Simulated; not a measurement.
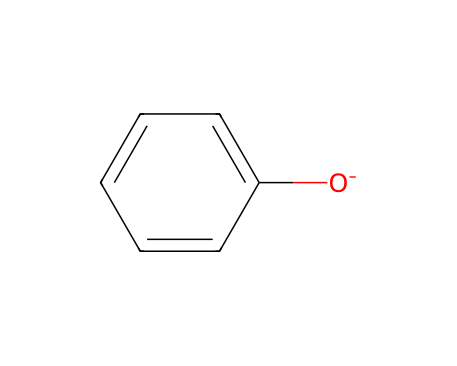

Figure made from data computed with an electronic-structure code.

Skeletal drawing of a molecule. State: charge −1, singlet.

Q: Transcribe the drawing into SMILES.

A: [O-]c1ccccc1

Q: Give the formula, hydrogens included.

A: C6H5O, charge -1.

Q: An optimisation with PBE0-D4/def2-TZVPD gave a structure of which point group?

A: C2v.

A run of the PBE0-D4/def2-TZVPD relaxation behind this (12 atoms in its input) took 26 s on 4 threads of Intel Xeon Platinum 8488C. The host was shared with other jobs. The program was a development build.
